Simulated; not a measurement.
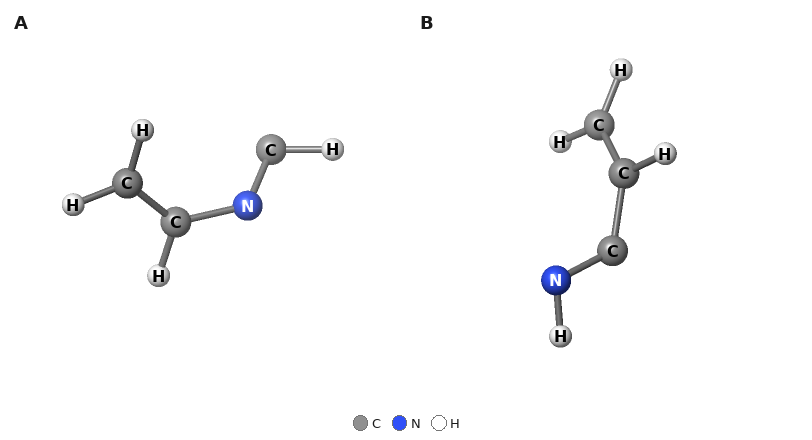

2 stationary structures of one formula. Charge −1, singlet. Geometries: PBE0-D4/def2-TZVPD. Electronic energies: RHF-CCSD(T) (frozen core)/def2-TZVPPD, without zero-point energy. No frequency run is at hand to confirm each as a minimum. Each is one conformer, not always the lowest.

Rank them by energy, lowest first.

B is lowest (C1); A lies 32.1 kJ/mol above it (C1).

Of two timed runs behind this (CCSD(T)/def2-TZVPPD; inputs of 8 atoms), the shorter took 1.8 min of wall time and the longer 2 min, on 2 threads of Arm Neoverse V1. The hosts were shared, and the program was a development build.
